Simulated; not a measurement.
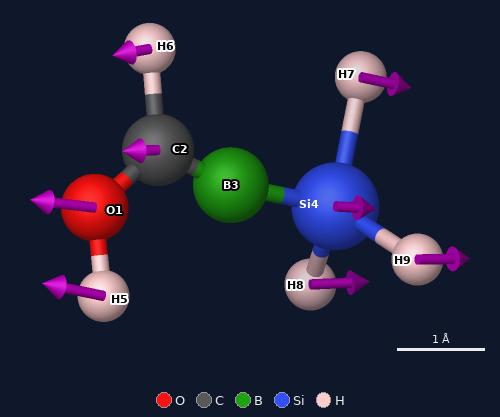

This is a relaxation of CH5BOSi. The starting structure is drawn; purple arrows show the displacements, at their true length. The two geometries are superimposed by the best rigid fit.

The picture is a ball-and-stick view, seen from a free direction.



All numbers below come from RKS PBE-D4/def2-SVP.

Input
```yaml
crystal:
  periodic: [false, false, false]
  atoms:
    - {symbol: O, position_ang: [0.092187, 1.757277, -0.802069]}
    - {symbol: C, position_ang: [0.495288, 1.037371, -0.074016]}
    - {symbol: B, position_ang: [0.062938, 0.117526, -0.001865]}
    - {symbol: Si, position_ang: [-0.297734, -1.175172, 0.322314]}
    - {symbol: H, position_ang: [-0.703158, 1.570001, -1.426426]}
    - {symbol: H, position_ang: [1.401788, 1.231494, 0.649171]}
    - {symbol: H, position_ang: [0.802887, -1.371320, 1.412067]}
    - {symbol: H, position_ang: [-0.111159, -2.038609, -0.945598]}
    - {symbol: H, position_ang: [-1.743037, -1.128569, 0.866422]}
basis:
  gaussian: {orbitals: def2-SVP}
hamiltonian: {xc: pbe, dispersion: d4}
relax: {f_tol: 0.03, max_steps: 250}
```

Launched with:
```bash
dft run in.yaml --threads 2 --pin off --events-out ev --progress --plain --max-ram 4352MiB
```

Question: What happened in the run?

Answer: The largest move after the best rigid fit is that of O1, 0.85 Å. Largest moves by element: O 0.85 Å, H 0.81 Å, Si 0.54 Å, C 0.48 Å, B 0.06 Å. Among the contacts that change: C2–Si4 2.384 → 3.371 Å, O1–B3 1.825 → 2.605 Å, B3–Si4 1.381 → 1.962 Å, C2–B3 1.019 → 1.421 Å. Bond angles that change, for instance: O1–C2–B3 118.8° → 138.5°, C2–O1–H5 124.5° → 108.5°, O1–C2–H6 125.5° → 111.3°. The energy falls by 18.140 eV in 12 accepted moves (13 points after the start). Largest force component: 30 eV/Å at the start, 0.0043 eV/Å at the end. The line search rejected the trial step at point 7 of the run, counted from 0. Cost: 22 s on 2 threads of Arm Neoverse V2 (shared host).
